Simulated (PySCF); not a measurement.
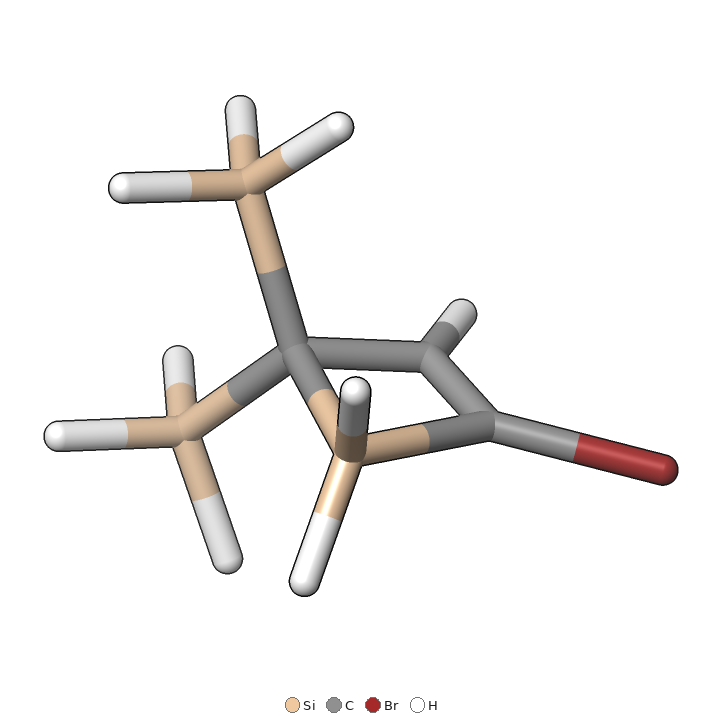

A stick model of a molecule.

Computed geometry: GFN2-xTB optimisation. No frequency run is at hand to confirm it as a minimum.

Which formula does it have?

Answer. C₃H₉BrSi₃, 16 atoms: 3 carbon, 9 hydrogen, 1 bromine and 3 silicon.

Name functional groups in it.

Answer. Among them: alkene, C–Br bond, Si–H bond.

Describe its rings.

Answer. Independent rings (smallest set): 1 of 4 members.

Write the SMILES.

Answer. [SiH3]C1([SiH3])C=C(Br)[SiH2]1

The parts below concern this one geometry. Atoms keep their numbers from picture to picture.

### Spin–spin coupling

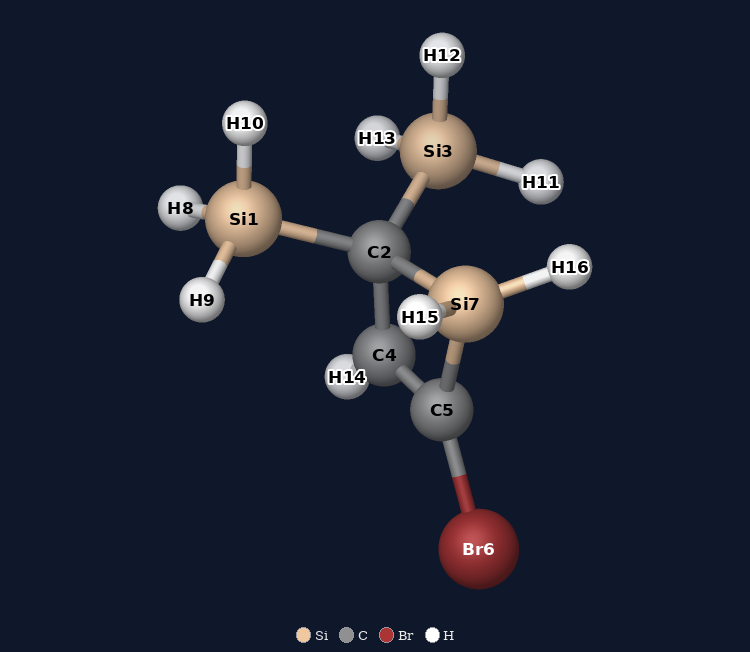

No frequency run is at hand to confirm it as a minimum. Properties computed with B3LYP/pcJ-1 (pcSseg-1 on Br) indirect spin-spin coupling, non-relativistic, gas phase (PySCF 2.14.0). Isotopes: 13C, 1H, 29Si.

Give the spin–spin coupling constants of these pairs, with the number of bonds between them: Si1/H10, Si1/C2, Si1/H8, Si3/H12, Si7/H15, Si3/Si7, Si3/C4, Si1/H11, Si3/H15, Si7/H13, Si7/H8.

```tsv
pair	bonds apart	J (Hz)
Si1, H10	1	−206.0
Si1, C2	1	−37.5
Si1, H8	1	−213.1
Si3, H12	1	−206.3
Si7, H15	1	−241.3
Si3, Si7	2	−3.3
Si3, C4	2	5.0
Si1, H11	3	−10.9
Si3, H15	3	−0.8
Si7, H13	3	−11.0
Si7, H8	3	−11.0
```

### Electronic properties

No frequency run is at hand to confirm it as a minimum. Properties computed with B3LYP/pcJ-1 (pcSseg-1 on Br), gas phase (PySCF 2.14.0).

Estimate the dipole moment.

Answer. 1.66 D.

### Quadrupole coupling

No frequency run is at hand to confirm it as a minimum. Electric field gradients from the ground-state density, B3LYP/pcJ-1 (pcSseg-1 on Br) (PySCF 2.14.0), non-relativistic apart from any core potentials.

Give the largest field-gradient component, the quadrupole coupling constant and the asymmetry for 79Br at Br6 (Q = 313 mb), 2H at H8 (Q = 2.86 mb), 2H at H9 (Q = 2.86 mb).

```tsv
atom	V_zz (a.u.)	e²qQ/h (MHz)	η
Br6	7.692	565.7	0.07
H8	0.158	0.106	0.02
H9	0.157	0.106	0.02
```

The geometry is semi-empirical. Around Br, Si such bond lengths and angles can be off by a tenth of an ångström or more and by several degrees, and values that hang on the shape move with them.

Cost: the PySCF run behind this (16 atoms in its input) needed 3.2 min of wall time on one thread of Arm Neoverse V2, with a peak memory of 1.4 GiB. The host was shared with other jobs, which can slow a run.
